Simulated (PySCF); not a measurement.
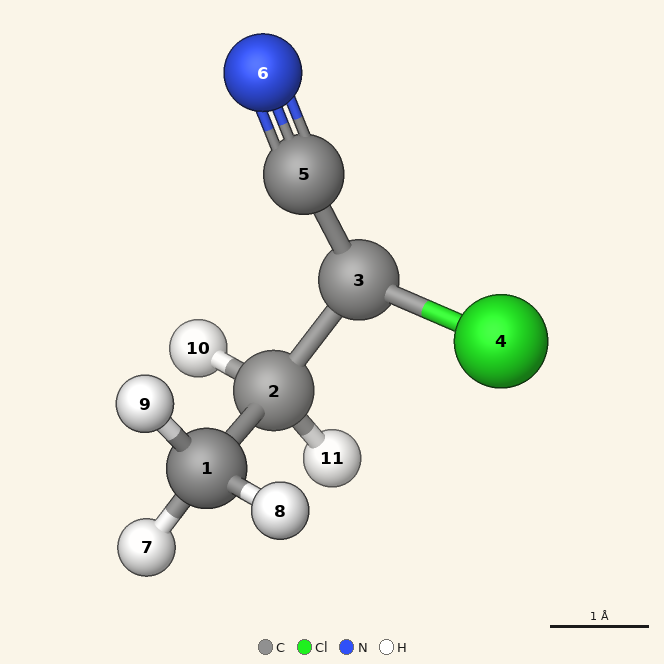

The view is orthographic, and the bar gives the scale. State: charge −1, singlet. Computed geometry: GFN2-xTB optimisation. No frequency run is at hand to confirm it as a minimum.

Write Cartesian coordinates in Å in the frame of the picture: x to the right, y up, z towards the viewer, origin at the mean of the atomic positions.

```xyz
11
C4H5ClN
C   -0.68  -1.08   0.36
C    0.00  -0.28  -0.76
C    0.87   0.85  -0.30
Cl   2.33   0.22   0.60
C    0.31   1.93   0.32
N   -0.11   2.97   0.65
H   -1.30  -1.89  -0.04
H    0.07  -1.51   1.02
H   -1.32  -0.41   0.95
H   -0.77   0.15  -1.41
H    0.60  -0.97  -1.37
```

Run time: the TDDFT B3LYP/def2-SVPD run behind this (11 atoms in its input) needed 15 s on one thread (processor not recorded).
